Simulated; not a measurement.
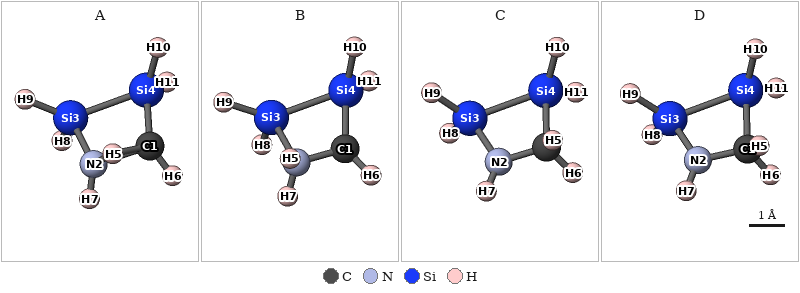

4 geometries from a converged minimum-energy path of CH₇NSi₂, shuffled. Style: ball-and-stick. Shown at a tilt.

Method: RKS PBE-D4/6-31G* in the program. Set-up: 7 movable images; climbing image; force threshold 0.05 eV/Å; iteration limit 60; starting path through a guess of the saddle point.

Which frame is the top of the path?

A. In order along the path, whose images run from 0 to 8: D (image 0, 0.0 kJ/mol), C (image 1, +0.1 kJ/mol), A (image 5, +308.3 kJ/mol), B (image 7, +201.6 kJ/mol). A hydrogen atom shifts from one atom to another. Breaking: C1–H5 (1.11 → 1.44 at the top → 2.20 Å). Forming: N2–H5 (2.16 → 1.13 at the top → 1.04 Å).

Run times: of two timed runs behind this, the shorter took 57 s of wall time and the longer 2 min, on 2 threads of Arm Neoverse V2. The hosts were shared with other jobs. The program was a development build.
